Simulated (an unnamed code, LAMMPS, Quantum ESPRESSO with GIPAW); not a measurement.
# Melt-quench, DFT and GIPAW on a model phosphate glass

Wanted: shieldings and quadrupolar couplings for each kind of site. The system is a phosphate glass of 23 atoms, P6ZnO16.

## (1) Melt and quench

A glass has no crystal structure to start from, so one is made by melting and cooling.

3 P2O5 and 1 ZnO are placed at random in a cube, melted at 3000 K and cooled at 10 K/ps under a pair potential with partial charges, then annealed from 600 K and put through a short minimisation. The parameters are a working set for making starting structures, not a validated force field for this composition.

Contents of glass.data:

```
glass

23 atoms
3 atom types

0 6.8328 xlo xhi
0 6.8328 ylo yhi
0 6.8328 zlo zhi

Masses

1 30.974 # P
2 65.380 # Zn
3 15.999 # O

Atoms # charge

1 1 3.0000 1.9098 3.5504 6.7158
2 1 3.0000 5.8267 2.7726 5.6206
3 1 3.0000 5.2560 0.7089 3.0700
4 1 3.0000 0.5726 3.2770 4.3119
5 1 3.0000 5.9571 5.3920 3.4853
6 1 3.0000 3.0674 6.6093 4.5520
7 2 1.2000 1.3943 5.9724 4.2818
8 3 -1.2000 3.0622 5.1685 6.1194
9 3 -1.2000 2.0564 6.5594 1.5017
10 3 -1.2000 2.4566 1.4072 5.9499
11 3 -1.2000 6.7600 6.7354 2.2233
12 3 -1.2000 3.8274 3.5881 4.2723
13 3 -1.2000 5.2071 0.7100 0.6482
14 3 -1.2000 2.1646 0.6453 3.2904
15 3 -1.2000 0.2471 1.9602 2.4349
16 3 -1.2000 4.5610 4.3233 2.5668
17 3 -1.2000 4.0093 1.0621 1.8914
18 3 -1.2000 6.3858 3.3699 0.4877
19 3 -1.2000 6.1880 5.1090 0.9805
20 3 -1.2000 6.0607 5.8038 5.3654
21 3 -1.2000 0.9040 4.3339 2.2661
22 3 -1.2000 1.9109 2.5969 2.1897
23 3 -1.2000 2.6838 4.8592 3.0934
```

Contents of in.glass:

```
units metal
atom_style charge
boundary p p p
read_data glass.data
pair_style hybrid/overlay coul/dsf 0.25 8.0 pedone 5.5
pair_coeff * * coul/dsf
pair_coeff 1 1 pedone 0 1 1 20 # P-P
pair_coeff 1 2 pedone 0 1 1 20 # P-Zn
pair_coeff 1 3 pedone 0.831326 2.585833 1.80079 1 # P-O
pair_coeff 2 2 pedone 0 1 1 20 # Zn-Zn
pair_coeff 2 3 pedone 0.001221 3.150679 2.85185 1 # Zn-O
pair_coeff 3 3 pedone 0.042395 1.379316 3.618701 22 # O-O
neigh_modify every 1 delay 0 check yes one 4000
minimize 1e-6 1e-6 300 3000
reset_timestep 0
timestep 0.001
velocity all create 3000 379 mom yes rot yes
thermo_style custom step temp pe press vol density
thermo 5000
fix 1 all nvt temp 3000 3000 0.1
run 20000
unfix 1
timestep 0.002
thermo 11250
dump 1 all custom 27000 quench.dump id type xs ys zs
dump_modify 1 sort id
fix 2 all nvt temp 3000 300 0.1
run 135000
unfix 2
undump 1
thermo 2500
fix 3 all npt temp 600 300 0.1 iso 1.0 1.0 1.0
run 15000
unfix 3
fix 4 all box/relax iso 0.0
minimize 1e-10 1e-8 2000 20000
write_dump all custom final.dump id type xs ys zs modify sort id
```

Launch:

```console
$ lmp -in in.glass -log none -nocite
```

Numbers of over 12 decimals in the logs are rounded to 6 here.

Output:

```text
LAMMPS
  orthogonal box = (0 0 0) to (6.8328 6.8328 6.8328)
  23 atoms
   Step          Temp          E_pair         E_mol          TotEng         Press
         0   0             -193.36582      0             -193.36582      212271.36
        99   0             -493.95705      0             -493.95705      24145.096
Minimization stats:
  Stopping criterion = linesearch alpha is zero
  Energy initial, next-to-last, final =
     -193.365818935386  -493.957050801606  -493.957050801606
   Step          Temp          PotEng         Press          Volume        Density
         0   3000          -493.95705      52709.919      319.004        2.6402134
      5000   2969.5106     -484.78655     -30910.214      319.004        2.6402134
     10000   2809.0973     -481.55149      127312.68      319.004        2.6402134
     15000   2677.8105     -487.12709      24534.239      319.004        2.6402134
     20000   3688.0319     -486.86471      27845.626      319.004        2.6402134
   Step          Temp          PotEng         Press          Volume        Density
     20000   3688.0319     -486.86471      27845.626      319.004        2.6402134
     22500   2830.1096     -489.52094      16681.552      319.004        2.6402134
     33750   2653.2148     -487.2295       46831.753      319.004        2.6402134
     45000   3226.3732     -485.83604     -49755.464      319.004        2.6402134
     56250   2899.7473     -488.44066      14372.661      319.004        2.6402134
     67500   2288.6717     -490.61745     -6868.1907      319.004        2.6402134
     78750   2237.6901     -491.92344      70473.302      319.004        2.6402134
     90000   1730.8748     -491.55711     -14176.332      319.004        2.6402134
    101250   1310.242      -491.72639     -18672.296      319.004        2.6402134
    112500   961.49114     -493.42553      22702.75       319.004        2.6402134
    123750   926.41746     -494.51252     -31432.706      319.004        2.6402134
    135000   671.75233     -494.19247     -46274.211      319.004        2.6402134
    146250   522.77173     -495.56387      1141.6308      319.004        2.6402134
    155000   249.92524     -496.01294     -26934.795      319.004        2.6402134
   Step          Temp          PotEng         Press          Volume        Density
    155000   249.92524     -496.01294     -26934.795      319.004        2.6402134
    157500   539.10085     -495.18732     -14292.01       315.53614      2.6692303
    160000   406.26718     -495.23141     -32331.791      319.31828      2.6376148
    162500   385.20243     -495.52833     -37246.869      316.04836      2.6649043
    165000   304.00799     -495.58248     -8581.7565      315.60416      2.668655
    167500   374.34602     -495.95114     -11498.061      315.96106      2.6656406
    170000   354.66156     -495.9991      -19998.382      316.36435      2.6622425
WARNING: Energy due to 1 extra global DOFs will be included in minimizer energies
   Step          Temp          PotEng         Press          Volume        Density
    170000   354.66156     -495.9991      -19998.382      316.36435      2.6622425
    170067   354.66156     -496.69521      3527.1269      312.80443      2.6925406
Minimization stats:
  Stopping criterion = linesearch alpha is zero
  Energy initial, next-to-last, final =
     -495.999103307332  -496.695206012106  -496.695206012106
```

Hardware: 1 thread of Intel Xeon at 2.30GHz, shared host.

## (2) Relaxing the model

NMR parameters follow bond lengths and angles closely, so the start is relaxed by DFT first. Cell and atoms are free.

This step: DFT, PBEsol, plane waves, PAW, scalar-relativistic, relaxation; PAW set soft_1 (unnamed code).

Contents of input.yaml:

```yaml
crystal:
  lattice:
    - [6.7882469023, 0.0, 0.0]
    - [0.0, 6.7882469023, 0.0]
    - [0.0, 0.0, 6.7882469023]
  atoms:
    - { symbol: P, position: [0.093705, 0.11965, 0.036023] }
    - { symbol: P, position: [0.426784, 0.969141, 0.752404] }
    - { symbol: P, position: [0.195636, 0.425793, 0.361984] }
    - { symbol: P, position: [0.63794, 0.492985, 0.40695] }
    - { symbol: P, position: [0.944519, 0.797296, 0.322676] }
    - { symbol: P, position: [0.665944, 0.60264, 0.853565] }
    - { symbol: Zn, position: [0.85968, 0.168362, 0.616189] }
    - { symbol: O, position: [0.877756, 0.63052, 0.903716] }
    - { symbol: O, position: [0.339867, 0.861084, 0.580293] }
    - { symbol: O, position: [0.93394, 0.178098, 0.899405] }
    - { symbol: O, position: [0.921016, 0.905315, 0.512702] }
    - { symbol: O, position: [0.271167, 0.036344, 0.912752] }
    - { symbol: O, position: [0.163515, 0.278082, 0.187769] }
    - { symbol: O, position: [0.560554, 0.810731, 0.854237] }
    - { symbol: O, position: [0.113858, 0.344441, 0.548958] }
    - { symbol: O, position: [0.009467, 0.95309, 0.171246] }
    - { symbol: O, position: [0.746346, 0.674833, 0.311426] }
    - { symbol: O, position: [0.09116, 0.623031, 0.316837] }
    - { symbol: O, position: [0.549181, 0.135825, 0.677273] }
    - { symbol: O, position: [0.649429, 0.54034, 0.632274] }
    - { symbol: O, position: [0.417223, 0.467515, 0.37392] }
    - { symbol: O, position: [0.760432, 0.314934, 0.367131] }
    - { symbol: O, position: [0.549402, 0.474131, 0.987881] }
  symmetry: { detect: false }
kpoints:
  mp_grid: { grid: [2, 2, 2] }
scf:
  occupations: { method: fermi_dirac, width: 0.05 }
hamiltonian:
  xc: pbesol
  pseudopotentials: { kind: paw, paw: { folder: soft_1 }, xc_functional: pbe }
output:
  forces: true
  stress: true
relax:
  f_tol: 0.04
  max_steps: 160
  escape_saddle: false
  cell: { stress_tol: 0.4, fix: [] }
```

Launch:

```console
$ dft run input.yaml --threads 4 --pin off --max-ram 14336MiB --backend cpu --events-out ev --progress --plain --runs-dir out
```

Output:

```text
Engine: dft, aarch64-unknown-linux-gnu
Pseudopotentials: kind: paw
Pseudopotential: P, paw, valence charge 5, recommended cutoff 420 eV (normal), soft_1/P.paw
Pseudopotential: Zn, paw, valence charge 12, recommended cutoff 420 eV (normal), soft_1/Zn.paw
Pseudopotential: O, paw, valence charge 6, recommended cutoff 420 eV (normal), soft_1/O.paw
Functional definition: PBEsol
  exchange = pbesol_x
  correlation = pbesol_c
Crystal: 23 atoms, lattice volume = 312.804 Å³
Basis set: ecut = 420 eV, 6043 PW (Γ), exchange–correlation on 96×96×96 points (8 copies of the dense FFT grid, shifted against one another)
Bands: 92, of which v1, the nominal top of the filled ones, is band 69 counted from 1 (68 counted from 0)
Symmetry: 1 space group operations
k-points: 8
Non-local potential: P, projectors of the file, l = 0: 2, l = 1: 2, l = 2: 1
Non-local potential: Zn, projectors of the file, l = 0: 2, l = 1: 2, l = 2: 3, l = 3: 1
Non-local potential: O, projectors of the file, l = 0: 2, l = 1: 2, l = 2: 1
PAW form: soft (Blöchl's): semilocal exchange-correlation on the pseudo side does not see the compensation charge
PAW frozen core: P, regenerated for the run's functional, and the local potential with it (the file was generated under x = pbe(κ = 0.804, μ = 0.219515), c = pbe(β = 0.066725))
PAW frozen core: Zn, regenerated for the run's functional, and the local potential with it (the file was generated under x = pbe(κ = 0.804, μ = 0.219515), c = pbe(β = 0.066725))
PAW frozen core: O, regenerated for the run's functional, and the local potential with it (the file was generated under x = pbe(κ = 0.804, μ = 0.219515), c = pbe(β = 0.066725))
PAW one-centre angular grid: P, 110 points (default); XC on 64 Gauss nodes
PAW one-centre angular grid: Zn, 590 points (default); XC on 64 Gauss nodes
PAW one-centre angular grid: O, 110 points (default); XC on 64 Gauss nodes
Initial density: superposition of atomic densities (chi_scale 0.1, normalization cell, long waves kept (reshape's long-wave potential 0.44 eV rms))
Initial wavefunctions: pseudopotential atomic-orbital guess
Functional: x = pbesol(κ = 0.804, μ = 0.123457), c = pbesol(β = 0.046)
SCF iter   1: F=—  HF=-16711.085839 eV  |F-HF|=—  |Δ(HF+E_count)|=         —  Δρ=1.23e-1  dr2=4.67e1  ethr=3.10e-3  ⟨swp⟩=7.0  Hψ=3810  notcnv=0  defer=81
preconditioner: auto → Resta (q_TF=auto, 2.380 Å⁻¹)  ε∞=3.0  [insulator: Δε(μ)=4.153 eV  Ē_g=17.617 eV  σ=0.050 eV  W_gap=1.00  n_scr=80 (ndim 8)  ℏωp=24.7 eV  f_vac=0.148  D(μ)=0.00/eV (n_scr^D=0)  ε∞_Penn≈3.0]
SCF iter   2: F=—  HF=-16697.652891 eV  |F-HF|=—  |Δ(HF+E_count)|=    1.34e1  Δρ=4.36e-2  dr2=4.18e0  ethr=3.10e-3  ⟨swp⟩=4.6  Hψ=1870  notcnv=0  defer=135
SCF iter   3: F=—  HF=-16696.417146 eV  |F-HF|=—  |Δ(HF+E_count)|=    1.24e0  Δρ=1.95e-2  dr2=1.15e0  ethr=3.03e-3  ⟨swp⟩=3.1  Hψ=1232  notcnv=0  defer=137
SCF iter   4: F=—  HF=-16696.181945 eV  |F-HF|=—  |Δ(HF+E_count)|=   2.35e-1  Δρ=8.82e-3  dr2=1.52e-1  ethr=8.34e-4  ⟨swp⟩=5.1  Hψ=1212  notcnv=0  defer=137
SCF iter   5: F=—  HF=-16696.165438 eV  |F-HF|=—  |Δ(HF+E_count)|=   1.65e-2  Δρ=2.15e-3  dr2=1.61e-2  ethr=1.10e-4  ⟨swp⟩=3.4  Hψ=1449  notcnv=0  defer=137
SCF iter   6: F=—  HF=-16696.171907 eV  |F-HF|=—  |Δ(HF+E_count)|=   6.47e-3  Δρ=1.68e-3  dr2=7.23e-3  ethr=1.17e-5  ⟨swp⟩=2.9  Hψ=1176  notcnv=0  defer=137
SCF iter   7: F=—  HF=-16696.171040 eV  |F-HF|=—  |Δ(HF+E_count)|=   8.67e-4  Δρ=4.41e-4  dr2=6.29e-4  ethr=5.24e-6  ⟨swp⟩=3.6  Hψ=1391  notcnv=0  defer=137
SCF iter   8: F=—  HF=-16696.171795 eV  |F-HF|=—  |Δ(HF+E_count)|=   7.54e-4  Δρ=1.80e-4  dr2=1.14e-4  ethr=4.56e-7  ⟨swp⟩=2.1  Hψ=979  notcnv=0  defer=137
SCF iter   9: F=—  HF=-16696.171897 eV  |F-HF|=—  |Δ(HF+E_count)|=   1.03e-4  Δρ=1.58e-4  dr2=5.88e-5  ethr=8.23e-8  ⟨swp⟩=3.4  Hψ=1329  notcnv=0  defer=137
[...]
SCF converged after 5 iterations
Free energy (F): -16699.894197 eV
Harris-Foulkes:  -16699.894197 eV  (|F-HF|=1.40e-8)
Internal energy: -16699.894197 eV  (E = F + TS)
E sigma→0 (E₀):  -16699.894197 eV
Fermi energy:    4.192437 eV
--- Per-component energies (eV) ---
  E_band       = -820.664854
  E_kinetic    = 3328.364756
  E_local      = -12338.608460  (includes V_loc(G=0)·N_el)
  E_nonlocal   = 1849.626801
  E_hartree    = 4695.788798
  E_xc         = -1649.542322
  E_vxc        = -1878.259174  (∫ρ·V_xc dr)
  E_paw        = -7640.495482  (= ΣΔE_a)
  E_vpaw       = -1173.382772  (= ΣTr[D̂ρ^β])
  E_aug_tail   = 0.012312  (compensation charges beyond the density's cutoff)
  E_ewald      = -4946.679139
  E_core_change = 1.638539  (= ΣΔE_core)
  E_smearing   = -0.000000  (= −TS)
  E_closure    = 0.000000  (closes the sum)
  Σ components = -16699.894197   (vs F -16699.894197, Δ=0.00e0)
--- Forces (eV/Å), atoms counted from 1 ---
  atom   1  P      0.00842541    -0.00383252     0.00255726
  atom   2  P      0.02179155     0.00608591     0.00941267
  atom   3  P     -0.00883020    -0.03345516    -0.02267930
  atom   4  P      0.02154202    -0.03960671     0.00313979
  atom   5  P     -0.00324712     0.01525214     0.00666078
  atom   6  P      0.01341316     0.02579427    -0.01064321
  atom   7  Zn    -0.00375934     0.00709088     0.00231823
  atom   8  O     -0.00626043     0.00331527     0.00404432
  atom   9  O     -0.00842587     0.00355248    -0.00881832
  atom  10  O      0.00405890    -0.00185233    -0.00712417
  atom  11  O      0.00288057    -0.00296814    -0.00671450
  atom  12  O     -0.01392570     0.00535536     0.00901709
  atom  13  O      0.00146369     0.01086573     0.02497589
  atom  14  O      0.00266623    -0.02934810    -0.01667632
[...]
atom  19  O     -0.01959281    -0.01196806     0.00538108
  atom  20  O     -0.01206423     0.00079221     0.02405910
  atom  21  O     -0.01177625     0.00415768    -0.00960883
  atom  22  O     -0.00023241     0.02781526    -0.01717606
  atom  23  O     -0.01397137    -0.00840690     0.01447094
  max |Σ_I F_I| component: 1.12e-5 eV/Å
--- Stress (GPa, compression-positive) ---
        0.014345       0.032049       0.097739
        0.032051       0.017660       0.045458
        0.097739       0.045455       0.234009
  P = ⅓ Tr σ = 0.0887 GPa (0.887 kbar)
--- Relaxed structure (53 steps of the walk, 49 accepted, 2 SCFs on fresh bases) ---
  F+E_penalty+E_count = -16699.89419699 eV   max|allowed force component| = 3.961e-2 eV/Å   (the final SCF, on the basis selected at the relaxed cell)
  cell:  # Å, volume = 329.9268 Å³
    - [6.645265, -0.184906, 0.497804]
    - [-0.184906, 6.894393, 0.304289]
    - [0.497804, 0.304289, 7.258632]
  atoms:
    - { symbol: P, position: [0.144957, 0.116636, 0.057002] }
    - { symbol: P, position: [0.489385, 1.001605, 0.798050] }
    - { symbol: P, position: [0.198481, 0.408901, 0.339502] }
    - { symbol: P, position: [0.612611, 0.509454, 0.411247] }
    - { symbol: P, position: [0.968582, 0.752227, 0.298377] }
    - { symbol: P, position: [0.545048, 0.571226, 0.802299] }
    - { symbol: Zn, position: [0.881009, 0.306836, 0.721681] }
    - { symbol: O, position: [0.769114, 0.546830, 0.797165] }
    - { symbol: O, position: [0.369989, 1.040215, 0.646414] }
    - { symbol: O, position: [1.030259, 0.228558, 0.933959] }
    - { symbol: O, position: [0.996779, 0.804939, 0.482269] }
    - { symbol: O, position: [0.359777, 0.048877, 1.004043] }
    - { symbol: O, position: [0.162580, 0.216139, 0.246005] }
    - { symbol: O, position: [0.490012, 0.774582, 0.870761] }
    - { symbol: O, position: [0.128240, 0.384166, 0.540886] }
    - { symbol: O, position: [0.012260, 0.915041, 0.130491] }
    - { symbol: O, position: [0.742555, 0.677734, 0.269952] }
    - { symbol: O, position: [0.102717, 0.576139, 0.222388] }
    - { symbol: O, position: [0.701840, 0.082043, 0.799223] }
    - { symbol: O, position: [0.509242, 0.612531, 0.577134] }
    - { symbol: O, position: [0.435367, 0.465489, 0.290245] }
    - { symbol: O, position: [0.734131, 0.342786, 0.450470] }
    - { symbol: O, position: [0.393586, 0.421226, 0.898048] }
```

Elapsed: 3.6 min, on 4 threads of Arm Neoverse V1, shared host; peak memory 0.96 GiB.

The steps of the relaxation (22 of 55):

```
step  energy less that of the first step (eV)  largest force component (eV/Å)  pressure (GPa)  volume (Å³)
   1                                   0.0000                          4.8475           -0.27       312.80
   4                                  -2.2291                          1.0584            1.45       295.19
   6                                  -2.4290                          1.0103            0.21       304.19
   9                                  -2.7171                          0.6616           -0.95       308.23
  11                                  -2.9137                          0.8234           -0.97       309.14
  14                                  -3.1891                          0.6987            0.10       308.44
  16                                  -3.2000                          0.6543            0.13       312.09
  19                                  -3.3234                          0.1834            0.13       312.01
  22                                  -3.3379                          0.4048            0.33       316.53
  24                                  -3.3667                          0.1273           -0.15       318.79
  27                                  -3.4034                          0.2427            0.18       323.65
  29                                  -3.4019                          0.4873           -0.78       325.94
  32                                  -3.4441                          0.1028           -0.02       324.59
  34                                  -3.4492                          0.0472            0.03       324.78
  37                                  -3.4600                          0.1377           -0.16       325.34
  40                                  -3.4837                          0.1561            0.05       325.08
  42                                  -3.5058                          0.3235           -0.47       325.03
  45                                  -3.5409                          0.1239           -0.15       323.61
  47                                  -3.5425                          0.1478           -0.03       323.59
  50                                  -3.6852                          0.1525           -0.19       328.74
  52                                  -3.6929                          0.0849            0.00       330.07
 55*                                  -3.7224                          0.0396            0.09       329.93
```

Relaxation steps marked * repeat the geometry before them on a plane-wave basis chosen anew for their cell, so energy and pressure can jump there. Other such steps can lie between the rows shown. Relaxation steps 29, 33, 39, 51 were tried and not accepted.

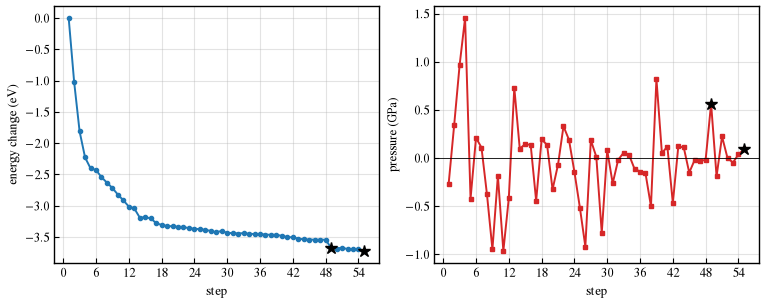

Energy and pressure along the relaxation. Stars mark steps on a basis chosen anew.

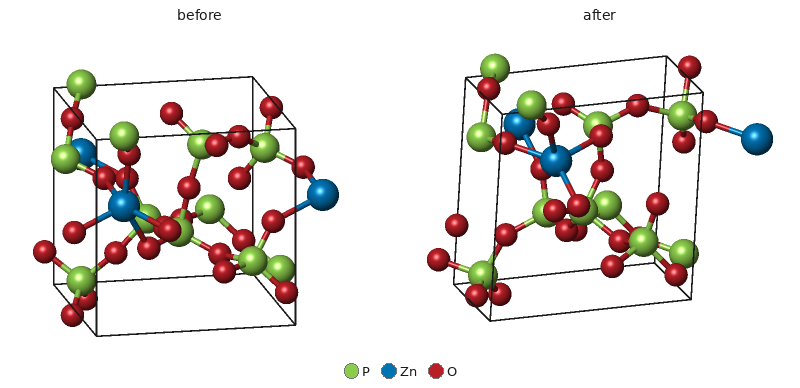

Before and after, at one scale. Bonds to atoms that aren't drawn are left out.

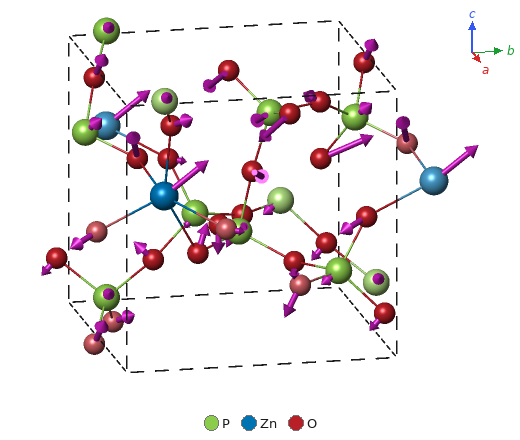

Displacements in the relaxation, scaled, measured against the changing cell; the longest in the cell stands for 1.48 Å. Some periodic images of atoms are drawn too.

```
     cell as run  before  after  change
           a (Å)   6.788  6.666  -1.8 %
           b (Å)   6.788  6.904  +1.7 %
           c (Å)   6.788  7.282  +7.3 %
           α (°)   90.00  85.19  -5.3 %
           β (°)   90.00  81.87  -9.0 %
           γ (°)   90.00  92.93  +3.3 %
volume (Å³/atom)   13.60  14.34  +5.5 %
```

The atoms that moved most (Å, as changes of fractional coordinates times the final cell):

```
atom      dx      dy      dz  length
 O19   1.085  -0.362   0.945   1.484
  O9   0.200   1.250   0.549   1.380
 O23  -1.070  -0.363  -0.746   1.354
 Zn7   0.169   0.983   0.818   1.290
  O8  -0.760  -0.589  -0.853   1.285
 O20  -0.972   0.507  -0.448   1.185
  P6  -0.823  -0.210  -0.442   0.957
 O12   0.632   0.098   0.711   0.956
```

Final coordinates:

```cif
data_structure
_symmetry_space_group_name_H-M 'P 1'
_symmetry_Int_Tables_number 1
_cell_length_a 6.6664
_cell_length_b 6.9036
_cell_length_c 7.2820
_cell_angle_alpha 85.191
_cell_angle_beta 81.870
_cell_angle_gamma 92.930
_cell_volume 329.93
loop_
_atom_site_label
_atom_site_type_symbol
_atom_site_fract_x
_atom_site_fract_y
_atom_site_fract_z
_atom_site_occupancy
P1 P 0.14496 0.11664 0.05700 1
P2 P 0.48938 0.00160 0.79805 1
P3 P 0.19848 0.40890 0.33950 1
P4 P 0.61261 0.50945 0.41125 1
P5 P 0.96858 0.75223 0.29838 1
P6 P 0.54505 0.57123 0.80230 1
Zn7 Zn 0.88101 0.30684 0.72168 1
O8 O 0.76911 0.54683 0.79716 1
O9 O 0.36999 0.04021 0.64641 1
O10 O 0.03026 0.22856 0.93396 1
O11 O 0.99678 0.80494 0.48227 1
O12 O 0.35978 0.04888 0.00404 1
O13 O 0.16258 0.21614 0.24600 1
O14 O 0.49001 0.77458 0.87076 1
O15 O 0.12824 0.38417 0.54089 1
O16 O 0.01226 0.91504 0.13049 1
O17 O 0.74256 0.67773 0.26995 1
O18 O 0.10272 0.57614 0.22239 1
O19 O 0.70184 0.08204 0.79922 1
O20 O 0.50924 0.61253 0.57713 1
O21 O 0.43537 0.46549 0.29025 1
O22 O 0.73413 0.34279 0.45047 1
O23 O 0.39359 0.42123 0.89805 1
```

(Part 1 of 3 ends here.)

[Banner, clock, file and message-heading lines were taken out of the pw.x and gipaw.x logs.]

[Logs are printed without paths, hosts, clocks, repeated set-up lines and the standing remarks that a program may print on its own settings, such as how far it seeks lower states.]

[Hosts, paths, dates, database ids (printed as entryN), source tags and the programs' standing remarks are cut or masked in the printed files.]

[Where a shifted k mesh is named, it is that of the shielding runs; field gradients and relaxations by the unnamed code can have run on the unshifted mesh.]

[This study's Quantum ESPRESSO runs used a patched development version (8.0dev).]
